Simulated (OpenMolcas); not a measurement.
# ZnNH2Cl (SMILES [NH2][Zn][Cl]) at FNO-MP2/pc-1 (Cholesky decomposition, virtual fraction 0.8)

Aim: the energy change on altering one bond length of ZnNH2Cl at FNO-MP2/pc-1 (Cholesky decomposition, virtual fraction 0.8), from 2 runs. 

The calculation is run with OpenMolcas 26.06.

5 further runs of the same task are left out: 5 set aside as unsound or not needed.

## 1. The structure to begin with

The species is ZnNH2Cl (5 atoms), meant as a singlet with charge 0. SMILES: `[NH2][Zn][Cl]`. The shape is that of a PBE0-D4/def2-TZVP optimisation.

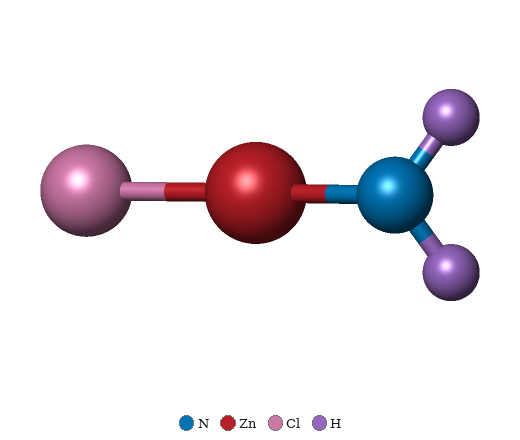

The structure, seen from a chosen angle (nitrogen blue, zinc red, chlorine pink, hydrogen purple).

## 2. The energy at FNO-MP2/pc-1 (Cholesky decomposition, virtual fraction 0.8)

Contents of mol.inp:

```
>>> EXPORT MOLCAS_PRINT=2
&GATEWAY
Coord
5
angstrom
N       -0.451600       0.758700      -0.381600
Zn       0.607000      -0.573400       0.244100
Cl       1.962100      -2.022300       0.911400
H       -1.081100       0.504400      -1.130800
H       -0.986600       1.258800       0.315400
Basis = pc-1
Group = NoSym
&SEWARD
Medium
&SCF
PrOrbitals = 1 1
&MBPT2
FNOMP2 = 0.8
DoMP2
Frozen = 11
```

Command:

```bash
$ export MOLCAS_MEM=1860
$ pymolcas mol.inp > mol.log
```

The program printed:

```text
--- Start Module: gateway ---
[...]
--- Stop Module: gateway /rc=_RC_ALL_IS_WELL_ ---
[...]
      Basis functions           73
[...]
--- Start Module: scf ---
[...]
       Convergence after  13 Iterations
[...]
::    Total SCF energy                              -2292.8474506735
[...]
      Total spin, S                                     0.0000000000
[...]
      Total electronic charge=   56.000000
      Total            charge=   -0.000000
[...]
      Dipole Moment (debye):
      Origin of the operator (angstrom)=    0.8616   -0.8265    0.3595
                   X= -2.5117E+00               Y=  8.7004E-01               Z= -2.8989E-01           Total=  2.6739E+00
      Quadrupole Moment (debye*angstrom):
[...]
--- Stop Module: scf /rc=_RC_ALL_IS_WELL_ ---
[...]
--- Start Module: mbpt2 ---
[...]
WARNING!
Default frozen orbitals as non valence orbitals is overwritten by user input.
Default values:  12
[...]
       Reference weight ( Cref**2 )         =        0.85932
::    Total MBPT2 energy                            -2293.4552306708
[...]
--- Stop Module: mbpt2 /rc=_RC_ALL_IS_WELL_ ---
[...]
```

It took 3 s on 1 thread of Intel Xeon 6975P-C (Granite Rapids), shared host; peak memory 0.26 GiB.

## 3. The distorted shape, same level

Contents of mol.inp:

```
* ClH2NZn FNO-MP2
>>> EXPORT MOLCAS_PRINT=2
&GATEWAY
COORD
5
angstrom
N       -0.514521       0.733282      -0.456485
Zn       0.544079      -0.598818       0.169215
Cl       1.899179      -2.047718       0.836515
H       -1.081100       0.504400      -1.130800
H       -1.049521       1.233382       0.240515
BASIS=pc-1
GROUP=NoSym
&SEWARD
MEDIUM
&SCF
PRORBITALS=1 1
&MBPT2
FNOMP2=0.8
DOMP2
FROZEN=11
```

Command:

```bash
$ export MOLCAS_MEM=1860
$ pymolcas mol.inp > mol.log
```

The program printed:

```text
--- Start Module: gateway ---
[...]
--- Stop Module: gateway /rc=_RC_ALL_IS_WELL_ ---
[...]
      Basis functions           73
[...]
--- Start Module: scf ---
[...]
       Convergence after  11 Iterations
[...]
::    Total SCF energy                              -2292.8377165503
[...]
      Total spin, S                                     0.0000000000
[...]
      Total electronic charge=   56.000000
      Total            charge=   -0.000000
[...]
      Dipole Moment (debye):
      Origin of the operator (angstrom)=    0.7992   -0.8516    0.2853
                   X= -2.4920E+00               Y=  8.8119E-01               Z= -2.5482E-01           Total=  2.6555E+00
      Quadrupole Moment (debye*angstrom):
[...]
--- Stop Module: scf /rc=_RC_ALL_IS_WELL_ ---
[...]
--- Start Module: mbpt2 ---
[...]
WARNING!
Default frozen orbitals as non valence orbitals is overwritten by user input.
Default values:  12
[...]
       Reference weight ( Cref**2 )         =        0.86092
::    Total MBPT2 energy                            -2293.4436700823
[...]
--- Stop Module: mbpt2 /rc=_RC_ALL_IS_WELL_ ---
[...]
```

Wall time 2.9 s (1 thread of Intel Xeon 6975P-C (Granite Rapids), shared host); peak memory 0.26 GiB.

## 4. Outcome

Level: FNO-MP2/pc-1 (Cholesky decomposition, virtual fraction 0.8), 11 core orbitals frozen.

| quantity | value |
| --- | --- |
| first shape: total energy | -2293.45523 Eh |
| first shape: dipole moment (mean-field density) | 2.67 D |
| first shape: HOMO energy (Hartree–Fock orbitals) | -10.65 eV |
| first shape: LUMO energy (Hartree–Fock orbitals) | 2.37 eV |
| first shape: HOMO–LUMO gap (Hartree–Fock orbitals) | 13.02 eV |
| first shape: correlation energy (11 core orbitals frozen) | -607.8 mEh |
| distorted shape: total energy | -2293.44367 Eh |
| distorted shape: dipole moment (mean-field density) | 2.66 D |
| distorted shape: HOMO energy (Hartree–Fock orbitals) | -10.69 eV |
| distorted shape: LUMO energy (Hartree–Fock orbitals) | 2.40 eV |
| distorted shape: HOMO–LUMO gap (Hartree–Fock orbitals) | 13.09 eV |
| distorted shape: correlation energy (11 core orbitals frozen) | -606.0 mEh |
| energy change with the N1–H4 bond shortened from 1.011 to 0.910 Å | 0.315 eV |

With the N1–H4 bond shortened from 1.011 to 0.910 Å the energy rises by 0.31 eV (7.3 kcal/mol). The first shape isn't relaxed at this level, so the change isn't measured from a minimum. Mulliken charges (first shape) of the mean-field density run from -0.79 on N1 to +0.94 on Zn2; they depend strongly on the basis.
